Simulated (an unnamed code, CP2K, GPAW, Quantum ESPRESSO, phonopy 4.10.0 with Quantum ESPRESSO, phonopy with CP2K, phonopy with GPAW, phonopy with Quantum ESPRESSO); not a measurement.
# PbS2 (P-6m2): modes at Γ in several programs, part 2 of 3

Is this structure of PbS2 (P-6m2) stable at the zone centre, and do the programs agree?

unnamed code; DFT LDA, scalar-relativistic, plane waves, PAW (first level; the others are named where they enter).

So far. Step 5 (Tight relaxation): Little changed from the start: no atom moved by 0.005 Å and no cell edge by 0.1 %.

## (6) Linear response in the unnamed code

Linear response needs no supercell and no finite shift, so it serves as the reference.

Contents of input.yaml:

```yaml
crystal:
  lattice:
    - [3.6656710112, 0.0, 0.0]
    - [-1.8328355056, 3.1745642176, 0.0]
    - [0.0, 0.0, 30.0]
  atoms:
    - { symbol: Pb, position: [0.3333333333, 0.6666666667, 0.3333333333] }
    - { symbol: S, position: [0.6666666667, 0.3333333333, 0.3884736617] }
    - { symbol: S, position: [0.6666666667, 0.3333333333, 0.2781930049] }
  periodic: [true, true, false]
kpoints:
  mp_grid: { grid: [9, 9, 1] }
hamiltonian:
  xc: lda
scf:
  occupations: { method: fermi_dirac, width: 0.1 }
output:
  eigenvalues: true
phonons:
  method: dfpt
```

Run with:

```console
> dft run input.yaml --threads 2 --pin off --max-ram 5120MiB --backend cpu --events-out ev --progress --plain --runs-dir out
```

Numbers of over 12 decimals in the logs are rounded to 6 here.

What it wrote:

```text
[...]
Crystal: 3 atoms, lattice volume = 349.107 Å³
Basis set: ecut = 420 eV, 6785 PW (Γ), exchange–correlation on 50×50×432 points (8 copies of the dense FFT grid, shifted against one another)
Bands: 17, of which v1, the nominal top of the filled ones, is band 13 counted from 1 (12 counted from 0)
Symmetry: 12 space group operations
k-points: 25 of 81 (irreducible under 2 space group operations, time reversal used)
[...]
SCF iter   1: F=—  HF=-13340.534929 eV  |F-HF|=—  |Δ(HF+E_count)|=         —  Δρ=2.51e-3  dr2=1.65e-2  ethr=1.77e-3  ⟨swp⟩=14.5  Hψ=4357  notcnv=0
[...]
SCF iter   9: F=-13340.533375 eV  HF=-13340.533375 eV  |F-HF|=1.07e-10  |Δ(HF+E_count)|=  6.91e-11  Δρ=1.14e-8  dr2=6.98e-13  ethr=1.00e-12  ⟨swp⟩=13.4  Hψ=3693  notcnv=0
SCF 1 converged in 9 iterations: F = -13340.533375 eV  dr2 = 6.98e-13
[...]
DFPT response loops at Γ: preconditioner auto → none (partly filled bands, converged f_vac=0.760); β = 0.50; Broyden in place of MSR1
SCF converged after 9 iterations
Free energy (F): -13340.533375 eV
[...]
Internal energy: -13340.490535 eV  (E = F + TS)
E sigma→0 (E₀):  -13340.511955 eV
Entropy (-TS):   -0.042840 eV (-14.280 meV/atom)
Fermi energy:    -6.506701 eV
[...]
--- Band table (eV; the first three rows and the last of 25) ---
  k-point 0: bands = [... 9 lower, -7.2161, -7.2161, -6.6245, -6.6245, -6.2286, -2.2498, -1.2993, -1.2993]
  k-point 1: bands = [... 9 lower, -8.0352, -7.4323, -7.1645, -6.6824, -5.6128, -1.9988, -1.6698, -1.0939]
  k-point 2: bands = [... 9 lower, -8.5963, -7.9121, -7.4926, -6.8216, -5.4696, -2.7934, -0.9973, -0.7986]
  k-point 24: bands = [... 9 lower, -9.7178, -9.6242, -7.7285, -6.9983, -5.5785, -2.9948, -1.1269, -0.3677]
--- Phonons (Γ-DFPT): 4 representative perturbations + reference, on 25 of 81 k-points (Σ response iterations 20) ---
  k mesh reduced under 2 symmetry operations, with k and −k counted as one. Each operation leaves every solved perturbation unchanged. A smaller set is not used because it would not reduce the number of displacements times k-points to solve
  ASR residual: 3.866e-5 → 0.000e0 eV/Å²; symmetrization residual: 2.515e-5 eV/Å²
  ASR residual per site (eV/Å²): 3.87e-5 2.55e-5 2.55e-5
  Γ frequencies (cm⁻¹): -123.95 -123.95 0.00 0.00 0.00 167.90 167.90 265.34 306.98
  non-analytic LO–TO correction: not included (Born effective charges unavailable; polar crystals: no LO–TO splitting at Γ)
```

Wall time 60 s (2 threads of Arm Neoverse V1, shared host); peak memory 0.92 GiB.

Numbers from this step:

- gap on the k-mesh: 0.1497 eV
- sum-rule residual before enforcement: 3.87e-5 eV/Å²
- highest optical zone-centre mode (no LO-TO term): 307.0 cm⁻¹
- lowest optical zone-centre mode: -124.0 cm⁻¹

No LO-TO term; unit eigenvectors of the mass-weighted matrix. Modes at Γ, with each element's share of the kinetic energy (negative means imaginary):

```csv
mode,frequency (cm⁻¹),Pb %,S %
1,-124.0,0,100
2,-124.0,0,100
3,0.0,76,24
4,0.0,76,24
5,0.0,76,24
6,167.9,24,76
7,167.9,24,76
8,265.3,24,76
9,307.0,0,100
```

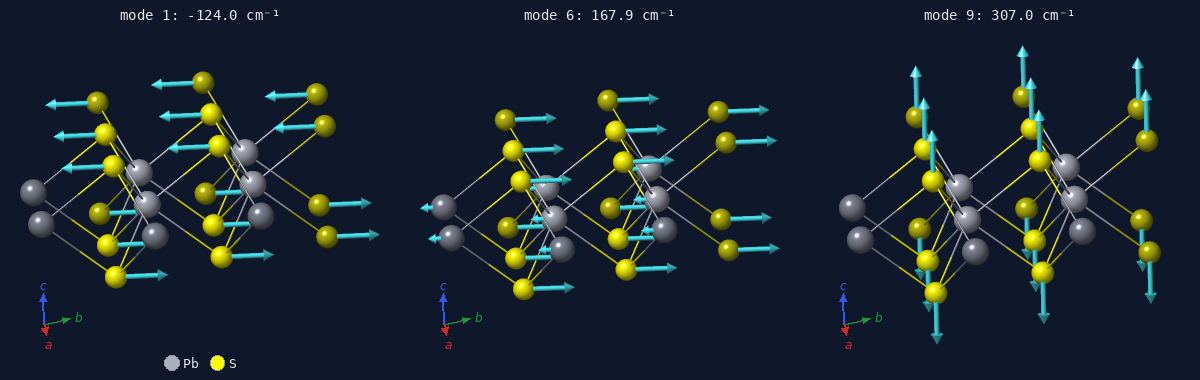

Displacement patterns of modes 1, 6 and 9 at Γ; arrows are exaggerated. 2×2×1 cells are drawn. Some periodic images of atoms are drawn too.

The lowest optical mode at Γ is imaginary, 124i cm⁻¹.

## (7) Atoms to rest in the given cell, Quantum ESPRESSO LDA

The cell is kept, and the atoms are brought to rest at this level, so that the force constants belong to its own geometry. Plane waves with JTH PAW potentials: the basis doesn't move with the atoms and converges with the cutoff.

This step: DFT LDA, scalar-relativistic, plane waves, JTH PAW pseudopotentials (Quantum ESPRESSO 7.5).

Contents of relax.py:

```python
import os
import numpy as np
from ase.io import read, write
from ase.calculators.espresso import Espresso, EspressoProfile
from ase.constraints import FixSymmetry
from ase.optimize import BFGS

def calculator(label):
    return Espresso(profile=EspressoProfile(command='mpirun -n 2 pw.x -nk 2', pseudo_dir=os.path.abspath('pseudo')), directory=label,
                    pseudopotentials={'Pb': 'Pb.upf', 'S': 'S.upf'}, kpts=(9, 9, 1),
                    input_data=dict(ecutwfc=40.0, ecutrho=200.0, occupations='smearing', smearing='fd', degauss=0.00735, conv_thr=1e-10,
                                    mixing_beta=0.7, electron_maxstep=200, tprnfor=True, tstress=False))

atoms = read('POSCAR')
atoms.set_constraint(FixSymmetry(atoms, symprec=1e-3))
atoms.calc = calculator('relax')
opt = BFGS(atoms, trajectory='relax.traj')
if not opt.run(fmax=0.002, steps=80):
    raise RuntimeError('relaxation not converged')
print('cell', atoms.cell.cellpar().round(4), 'volume per atom', round(atoms.get_volume() / len(atoms), 4))
```

Contents of POSCAR:

```
Pb S 
 1.0000000000000000
     3.6656710111500206    0.0000000000288709   -0.0000000000000000
    -1.8328355056000134    3.1745642175576729    0.0000000000000000
    -0.0000000000000000   -0.0000000000000000   30.0000000000000000
 Pb  S  
   1   2
Direct
  0.3333333333333333  0.6666666666666666  0.3333333333333333
  0.6666666666666666  0.3333333333333334  0.3884736617395174
  0.6666666666666666  0.3333333333333334  0.2781930049271493
```

Run with:

```console
> python relax.py
```

What it wrote:

```text
[clock times left out]
Step          Energy          fmax
BFGS:    0   -13276.485554        0.085274
BFGS:    1   -13276.485745        0.071788
BFGS:    2   -13276.486219        0.001676
cell [  3.6657   3.6657  30.      90.      90.     120.    ] volume per atom 116.3691
```

Relaxation path:

```csv
step,energy less that of the first step (eV),largest force (eV/Å)
1,0.0000,0.0853
2,-0.0002,0.0718
3,-0.0007,0.0017
```

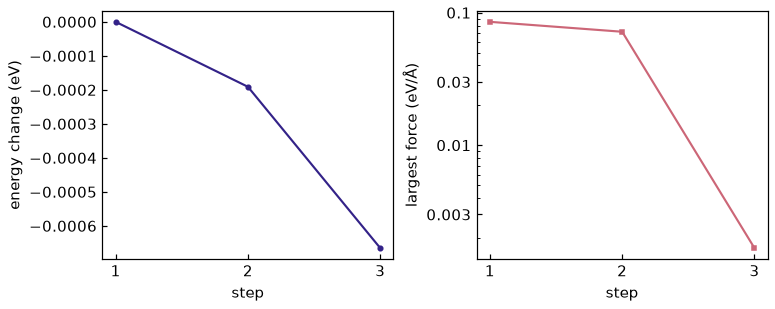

Energy and largest force along the relaxation.

The relaxed structure:

```
Pb S
1.0
     3.66567    0.00000    0.00000
    -1.83284    3.17456    0.00000
     0.00000    0.00000   30.00000
Pb S
1 2
Direct
  0.33333 0.66667 0.33333
  0.66667 0.33333 0.38873
  0.66667 0.33333 0.27794
```

The free energy falls by 0.2 meV an atom, and the optimiser's largest gradient ends at 0.002 eV/Å.

## (8) Forces on displaced atoms, Quantum ESPRESSO LDA

At the zone centre all cells move alike, so single atoms of the unit cell are moved, by 0.01 Å along the few directions that symmetry leaves unlike. In this tall cell the chosen directions point almost along c, so the in-plane shifts are only some thousandths of an Å and the in-plane and shear modes carry more noise.

Contents of forces.py:

```python
import os
import numpy as np
from ase.io import read, write
from ase.calculators.espresso import Espresso, EspressoProfile
from glob import glob

def calculator(label):
    return Espresso(profile=EspressoProfile(command='mpirun -n 2 pw.x -nk 2', pseudo_dir=os.path.abspath('pseudo')), directory=label,
                    pseudopotentials={'Pb': 'Pb.upf', 'S': 'S.upf'}, kpts=(9, 9, 1),
                    input_data=dict(ecutwfc=40.0, ecutrho=200.0, occupations='smearing', smearing='fd', degauss=0.00735, conv_thr=1e-10,
                                    mixing_beta=0.7, electron_maxstep=200, tprnfor=True, tstress=False))

forces = []
for name in sorted(glob('POSCAR-*')):
    atoms = read(name, format='vasp')
    atoms.calc = calculator(name.replace('POSCAR', 'disp'))
    forces.append(atoms.get_forces())
    print(name, 'energy', round(atoms.get_potential_energy(), 6), 'eV  largest force', round(float(abs(forces[-1]).max()), 5), 'eV/A', flush=True)
np.save('forces.npy', np.array(forces))
```

Contents of POSCAR:

```
Pb S 
 1.0000000000000000
     3.6656709954297484    0.0000000000000000    0.0000000000000000
    -1.8328354977148742    3.1745642039579529    0.0000000000000000
     0.0000000000000000    0.0000000000000000   30.0000000000000000
 Pb  S  
   1   2
Direct
  0.3333333333333333  0.6666666666666666  0.3333333333333333
  0.6666666666666666  0.3333333333333333  0.3887304333333333
  0.6666666666666666  0.3333333333333333  0.2779362333333333
```

Contents of displace.py:

```python
import phonopy
from phonopy.interface.calculator import read_crystal_structure, write_supercells_with_displacements

cell, info = read_crystal_structure('POSCAR', interface_mode='vasp')
ph = phonopy.Phonopy(cell, supercell_matrix=[1, 1, 1], primitive_matrix='P')
ph.generate_displacements(distance=0.01)
write_supercells_with_displacements('vasp', ph.supercell, ph.supercells_with_displacements)
ph.save('phonopy_disp.yaml')
print(len(ph.supercells_with_displacements), 'displaced supercells of', len(ph.supercell), 'atoms')
```

Run with:

```console
> python displace.py
> python forces.py
```

What it wrote:

```text
POSCAR-001 energy -13276.485609 eV  largest force 0.12117 eV/A
POSCAR-002 energy -13276.485819 eV  largest force 0.08042 eV/A
POSCAR-003 energy -13276.485781 eV  largest force 0.08629 eV/A
```

The largest force components lie between 0.080 and 0.12 eV/Å.

## (9) From forces to phonons, Quantum ESPRESSO LDA

Forces over shifts give the constants, symmetry fills in the rest, and the drift of the forces is removed so that the acoustic modes vanish at Γ.

Contents of phonons.py:

```python
import numpy as np
import phonopy

ph = phonopy.load('phonopy_disp.yaml', produce_fc=False, is_nac=False)
f = np.load('forces.npy')
ph.forces = f - f.mean(axis=1, keepdims=True)
ph.produce_force_constants()
ph.symmetrize_force_constants()
ph.run_qpoints([[0, 0, 0]])
print('THz', np.round(ph.qpoints.frequencies[0], 3))
ph.set_irreps([0, 0, 0], degeneracy_tolerance=0.05)
ph.show_irreps()
```

Run with:

```console
> python phonons.py
```

What it wrote:

```text
THz [-3.734 -3.734 -0.    -0.     0.     4.945  4.945  7.805  9.028]

-------------------------------
  Irreducible representations
-------------------------------
q-point: [0. 0. 0.]
Point group: -6m2
Point group at q-point: -6m2

Original rotation matrices:

     1         2         3         4         5         6
 --------  --------  --------  --------  --------  --------
  1  0  0  -1  1  0   0 -1  0   1  0  0  -1  1  0   0 -1  0
  0  1  0  -1  0  0   1 -1  0   0  1  0  -1  0  0   1 -1  0
  0  0  1   0  0 -1   0  0  1   0  0 -1   0  0  1   0  0 -1

     7         8         9        10        11        12
 --------  --------  --------  --------  --------  --------
  0 -1  0   1  0  0  -1  1  0   0 -1  0   1  0  0  -1  1  0
 -1  0  0   1 -1  0   0  1  0  -1  0  0   1 -1  0   0  1  0
  0  0 -1   0  0  1   0  0 -1   0  0  1   0  0 -1   0  0  1

Transformation matrix:

 1.000  0.000  0.000
 0.000  1.000  0.000
 0.000  0.000  1.000

Rotation matrices after transformation matrix:

     E        S3        C3        sgh       C3        S3
 --------  --------  --------  --------  --------  --------
  1  0  0  -1  1  0   0 -1  0   1  0  0  -1  1  0   0 -1  0
  0  1  0  -1  0  0   1 -1  0   0  1  0  -1  0  0   1 -1  0
  0  0  1   0  0 -1   0  0  1   0  0 -1   0  0  1   0  0 -1

    C'2       sgv       C'2       sgv       C'2       sgv
 --------  --------  --------  --------  --------  --------
  0 -1  0   1  0  0  -1  1  0   0 -1  0   1  0  0  -1  1  0
 -1  0  0   1 -1  0   0  1  0  -1  0  0   1 -1  0   0  1  0
  0  0 -1   0  0  1   0  0 -1   0  0  1   0  0 -1   0  0  1

Character table:

  1 (  -3.734): E''
    ( 2,   0.0) ( 1,   0.0) ( 1, 180.0) ( 2, 180.0) ( 1, 180.0) ( 1,   0.0)
    ( 0,   0.0) ( 0,   0.0) ( 0,   0.0) ( 0,   0.0) ( 0,   0.0) ( 0,   0.0)

  3 (  -0.000): Not found. Try adjusting tolerance value in IRREPS.
    ( 3,   0.0) ( 2, 180.0) ( 0,   0.0) ( 1,   0.0) ( 0,   0.0) ( 2, 180.0)
    ( 1, 180.0) ( 1,   0.0) ( 1, 180.0) ( 1,   0.0) ( 1, 180.0) ( 1,   0.0)

  6 (   4.945): E'
    ( 2,   0.0) ( 1, 180.0) ( 1, 180.0) ( 2,   0.0) ( 1, 180.0) ( 1, 180.0)
    ( 0,   0.0) ( 0,   0.0) ( 0,   0.0) ( 0,   0.0) ( 0,   0.0) ( 0,   0.0)

  8 (   7.805): A2''
    ( 1,   0.0) ( 1, 180.0) ( 1,   0.0) ( 1, 180.0) ( 1,   0.0) ( 1, 180.0)
    ( 1, 180.0) ( 1,   0.0) ( 1, 180.0) ( 1,   0.0) ( 1, 180.0) ( 1,   0.0)

  9 (   9.028): A1'
    ( 1,   0.0) ( 1,   0.0) ( 1,   0.0) ( 1,   0.0) ( 1,   0.0) ( 1,   0.0)
    ( 1,   0.0) ( 1,   0.0) ( 1,   0.0) ( 1,   0.0) ( 1,   0.0) ( 1,   0.0)
```

Worked out from the results:

| Quantity | Value |
| --- | --- |
| highest optical zone-centre mode (no LO-TO term) | 301.1 cm⁻¹ |
| lowest optical zone-centre mode | -124.5 cm⁻¹ |

No LO-TO term; unit eigenvectors of the mass-weighted matrix. Modes at Γ, with each element's share of the kinetic energy (negative means imaginary):

```csv
mode,frequency (cm⁻¹),Pb %,S %
1,-124.5,0,100
2,-124.5,0,100
3,0.0,76,24
4,0.0,76,24
5,0.0,76,24
6,165.0,24,76
7,165.0,24,76
8,260.3,24,76
9,301.1,0,100
```

The highest optical mode goes from 307 cm⁻¹ in the first level to 301 cm⁻¹ in the same cell.

## (10) The two compared: unnamed-code LDA and Quantum ESPRESSO LDA JTH PAW 40

Modes are matched by rank at each shared wavevector, so modes of unlike symmetry can be paired where their order differs.

Worked out from the results:

```yaml
root_mean_square_difference: 3.59 cm⁻¹
largest_difference: 5.85 cm⁻¹
```

Mode numbers are those of the first run; the acoustic modes at Γ are left out. Frequencies side by side, by row:

```csv
q (reciprocal lattice),mode,unnamed-code LDA (cm⁻¹),Quantum ESPRESSO LDA JTH PAW 40 (cm⁻¹)
0 0 0,1,-124,-124.5
0 0 0,2,-124,-124.5
0 0 0,6,167.9,164.9
0 0 0,7,167.9,164.9
0 0 0,8,265.3,260.3
0 0 0,9,307,301.1
```

The largest difference on the solved modes is 5.8 cm⁻¹, 1.9 % of the first level's highest frequency, between 307 and 301 cm⁻¹ as paired by rank.

## (11) Relaxing the atoms, CP2K LDA DZVP-MOLOPT-SR-GTH

The cell is kept, and the atoms are brought to rest at this level, so that the force constants belong to its own geometry. Gaussian orbitals (DZVP-MOLOPT-SR-GTH) carry the states and a plane-wave grid the density; both limit the forces.

This step: DFT LDA, Gaussian and plane waves, DZVP-MOLOPT-SR-GTH basis, GTH pseudopotentials (CP2K 2026.2).

Contents of relax.py:

```python
import os
import numpy as np
from ase.io import read, write
from ase.units import Rydberg
from ase.calculators.cp2k import CP2K
from ase.constraints import FixSymmetry
from ase.optimize import BFGS

INP = '''&FORCE_EVAL
 &DFT
  &XC
   &XC_FUNCTIONAL PADE
   &END
  &END
  &MGRID
   REL_CUTOFF 60
  &END
  &QS
   EPS_DEFAULT 1E-12
  &END
  &KPOINTS
   SCHEME MONKHORST-PACK 9 9 1
   GAMMA_CENTERED T
  &END
  &SCF
   EPS_SCF 2E-8
   SCF_GUESS ATOMIC
   ADDED_MOS 8
   &DIAGONALIZATION
   &END
   &MIXING
    METHOD BROYDEN_MIXING
    ALPHA 0.2
    NBUFFER 10
   &END
   &SMEAR
    METHOD FERMI_DIRAC
    ELECTRONIC_TEMPERATURE 1160
   &END
  &END
 &END
&END'''

def calculator(label):
    return CP2K(command='mpirun -n 2 cp2k.psmp -s', label=label, xc=None, basis_set='DZVP-MOLOPT-SR-GTH', basis_set_file='BASIS_MOLOPT',
                potential_file='GTH_POTENTIALS', pseudo_potential='GTH-PADE', cutoff=700 * Rydberg, max_scf=200,
                stress_tensor=False, print_level='MEDIUM', inp=INP)

atoms = read('POSCAR')
atoms.set_constraint(FixSymmetry(atoms, symprec=1e-3))
atoms.calc = calculator('relax')
opt = BFGS(atoms, trajectory='relax.traj')
if not opt.run(fmax=0.002, steps=80):
    raise RuntimeError('relaxation not converged')
print('cell', atoms.cell.cellpar().round(4), 'volume per atom', round(atoms.get_volume() / len(atoms), 4))
```

Contents of POSCAR:

```
Pb S 
 1.0000000000000000
     3.6656710111500206    0.0000000000288709   -0.0000000000000000
    -1.8328355056000134    3.1745642175576729    0.0000000000000000
    -0.0000000000000000   -0.0000000000000000   30.0000000000000000
 Pb  S  
   1   2
Direct
  0.3333333333333333  0.6666666666666666  0.3333333333333333
  0.6666666666666666  0.3333333333333334  0.3884736617395174
  0.6666666666666666  0.3333333333333334  0.2781930049271493
```

Run with:

```console
> python relax.py
```

What it wrote:

```text
[clock times left out]
Step          Energy          fmax
BFGS:    0     -655.167467        0.005934
BFGS:    1     -655.167467        0.004983
BFGS:    2     -655.167470        0.000000
cell [  3.6657   3.6657  30.      90.      90.     120.    ] volume per atom 116.3691
```

Hardly anything moved in the relaxation; the energy changed by under 0.2 meV an atom.

The free energy falls by 0.0 meV an atom, and the optimiser's largest gradient ends at 0 eV/Å.

## (12) Displaced cells, CP2K LDA DZVP-MOLOPT-SR-GTH

In this tall cell the chosen directions point almost along c, so the in-plane shifts are only some thousandths of an Å and the in-plane and shear modes carry more noise.

Contents of forces.py:

```python
import os
import numpy as np
from ase.io import read, write
from ase.units import Rydberg
from ase.calculators.cp2k import CP2K
from glob import glob

INP = '''&FORCE_EVAL
 &DFT
  &XC
   &XC_FUNCTIONAL PADE
   &END
  &END
  &MGRID
   REL_CUTOFF 60
  &END
  &QS
   EPS_DEFAULT 1E-12
  &END
  &KPOINTS
   SCHEME MONKHORST-PACK 9 9 1
   GAMMA_CENTERED T
  &END
  &SCF
   EPS_SCF 2E-8
   SCF_GUESS ATOMIC
   ADDED_MOS 8
   &DIAGONALIZATION
   &END
   &MIXING
    METHOD BROYDEN_MIXING
    ALPHA 0.2
    NBUFFER 10
   &END
   &SMEAR
    METHOD FERMI_DIRAC
    ELECTRONIC_TEMPERATURE 1160
   &END
  &END
 &END
&END'''

def calculator(label):
    return CP2K(command='mpirun -n 2 cp2k.psmp -s', label=label, xc=None, basis_set='DZVP-MOLOPT-SR-GTH', basis_set_file='BASIS_MOLOPT',
                potential_file='GTH_POTENTIALS', pseudo_potential='GTH-PADE', cutoff=700 * Rydberg, max_scf=200,
                stress_tensor=False, print_level='MEDIUM', inp=INP)

forces = []
for name in sorted(glob('POSCAR-*')):
    atoms = read(name, format='vasp')
    atoms.calc = calculator(name.replace('POSCAR', 'disp'))
    forces.append(atoms.get_forces())
    print(name, 'energy', round(atoms.get_potential_energy(), 6), 'eV  largest force', round(float(abs(forces[-1]).max()), 5), 'eV/A', flush=True)
    atoms.calc.close()
np.save('forces.npy', np.array(forces))
```

Contents of POSCAR:

```
Pb S 
 1.0000000000000000
     3.6656709954297484    0.0000000000000000    0.0000000000000000
    -1.8328354977148742    3.1745642039579529    0.0000000000000000
     0.0000000000000000    0.0000000000000000   30.0000000000000000
 Pb  S  
   1   2
Direct
  0.3333333333333333  0.6666666666666666  0.3333333333333333
  0.6666666666666666  0.3333333333333333  0.3884560333333333
  0.6666666666666666  0.3333333333333333  0.2782106333333333
```

displace.py is that of step 8.

Run with:

```console
> python displace.py
> python forces.py
```

What it wrote:

```text
POSCAR-001 energy -655.166879 eV  largest force 0.11834 eV/A
POSCAR-002 energy -655.167051 eV  largest force 0.0838 eV/A
POSCAR-003 energy -655.167041 eV  largest force 0.08687 eV/A
```

The largest force components lie between 0.084 and 0.12 eV/Å.

(Continued in part 3 of 3.)

[Host names and launcher messages were left out of these logs when they were recorded.]

[Logs are printed without paths, hosts, clocks, repeated set-up lines and the standing remarks that a program may print on its own settings, such as how far it seeks lower states.]

[Hosts, paths, dates, database ids (printed as entryN), source tags and the programs' standing remarks are cut or masked in the printed files.]
